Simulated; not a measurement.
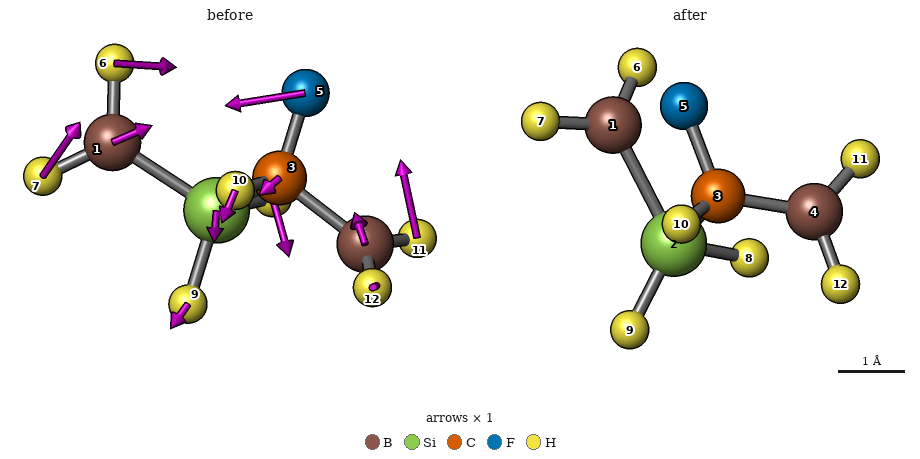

The structure of CH$_{7}$B$_{2}$FSi before (left) and after (right) a relaxation, at one scale. The purple arrows give the displacements, at their true length.

The picture is a ball-and-stick view, seen at a tilt.

The run was meant to prepare an end point of a later path (torsion) calculation, from a guessed geometry; whether the relaxed structure still is that end point isn't judged here.

Theory: RKS r2SCAN/def2-SVP. Set-up: no spin polarisation; force threshold 0.015 eV/Å; at most 40 steps.

### What changed between the two?

The relaxation stopped without meeting its thresholds, so the last structure isn't shown to be converged. It used up its limit of 40 steps. The largest moves after the best rigid fit, 1.26 Å, are those of F5 and H7. By element the largest moves are F 1.26 Å, H 1.25 Å, B 0.69 Å, Si 0.51 Å, C 0.46 Å. Among the contacts that change: B1–F5 3.435 → 1.853 Å, C3–B4 1.656 → 1.503 Å, B1–Si2 1.896 → 2.026 Å, C3–F5 1.354 → 1.478 Å. Bond angles that change, for instance: B1–Si2–C3 110.3° → 79.3°, B1–Si2–H9 106.3° → 125.0°, B4–C3–H10 106.2° → 124.5°. Among other motions, groups turn about Si2–C3 by about 45°. After 36 accepted moves (39 points after the start) the energy has fallen by 100.7 kJ/mol. The largest force component goes from 3.5 to 0.073 eV/Å. The line search rejected the trial steps at points 14, 18, 26 of the run, counted from 0. Cost: 2.5 min on 2 threads of Intel(R) Xeon(R) Platinum 8375C CPU @ 2.90GHz (Ice Lake), with other jobs on the host, peak memory 0.19 GiB.
